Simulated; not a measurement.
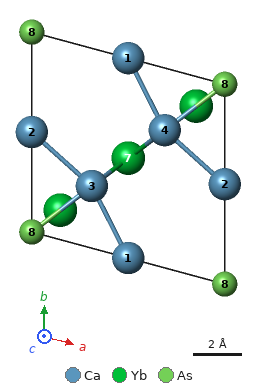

Starting structure of crystalline Ca4Yb3As (a generated structure, set up in Cmmm). The picture is a ball-and-stick view of the cell of the calculation, seen along the c axis.

Level of theory: DFT PBE, scalar-relativistic, plane waves, PAW.

Input file:
```yaml
crystal:
  lattice:
    - [5.0986179152, -6.659108049, 0.0]
    - [5.0986179152, 6.659108049, 0.0]
    - [0.0, 0.0, 5.5763367435]
  atoms:
    - { symbol: Ca, position: [0.5, 0.0, 0.0] }
    - { symbol: Ca, position: [0.0, 0.5, 0.0] }
    - { symbol: Ca, position: [0.3110843467, 0.3110843467, 0.0] }
    - { symbol: Ca, position: [0.6889156533, 0.6889156533, 0.0] }
    - { symbol: Yb, position: [0.8521840297, 0.8521840297, 0.5] }
    - { symbol: Yb, position: [0.1478159703, 0.1478159703, 0.5] }
    - { symbol: Yb, position: [0.5, 0.5, 0.5] }
    - { symbol: As, position: [0.0, 0.0, 0.0] }
basis:
  ecutwfc: 420
kpoints:
  mp_grid: { grid: [6, 6, 8] }
hamiltonian:
  xc: pbe
scf:
  occupations: { method: gaussian, width: 0.1 }
output:
  forces: true
  stress: true
  eigenvalues: true
relax:
  adjacent_minimum: "off"
  f_tol: 0.01
  max_steps: 80
  cell: { stress_tol: 0.05 }
```

Launched with:
```bash
dft run input.yaml --threads 1 --pin off --max-ram 2560MiB --backend cpu --events-out ev --progress --plain --runs-dir out
```

Where does the relaxation end?

The atoms keep their places relative to the cell (all moves are under 0.005 Å). Cell: a = b 8.387 → 8.433 Å (+0.5 %), c 5.576 → 5.550 Å (−0.5 %), γ 105.1° → 105.4°. Volume +0.5 %. Some distances before and after: Ca1–Ca3 3.387 → 3.412 Å, Yb5–As8 3.170 → 3.158 Å, Yb5–Yb7 3.591 → 3.602 Å, Ca3–Yb7 3.389 → 3.381 Å. The space group stays Cmmm (No. 65). The energy falls by 0.3 meV per atom in 3 accepted moves (4 points after the start). The largest force component goes from 0.011 to 0.0041 eV/Å. The pressure goes from 0.03 to 0.00 GPa. At 1 point the geometry stayed and the basis and grid were re-selected for the new cell (energy shift of less than 0.05 meV per atom at most each time).

The structure at the end:

```xyz
8
Lattice="5.1094 -6.7084 0.0000 5.1094 6.7084 0.0000 0.0000 0.0000 5.5503" Properties=species:S:1:pos:R:3 pbc="T T T"
Ca    7.6641    3.3542    5.5503
Ca    7.6641   -3.3542    5.5503
Ca    3.1788    0.0000    5.5503
Ca    7.0400    0.0000    5.5503
Yb    8.7116    0.0000    2.7752
Yb    1.5072    0.0000    2.7752
Yb    5.1094    0.0000    2.7752
As   10.2188    0.0000    5.5503
```

Limits of the set-up: 4f states are treated without a Hubbard U.

Time and hardware: the PBE cell relaxation behind this (8 atoms in its input) needed 22 min (wall time) on one thread of Intel Xeon at 2.7 GHz, with a peak memory of 1.5 GiB. The host was shared with other jobs. The program was a development build.
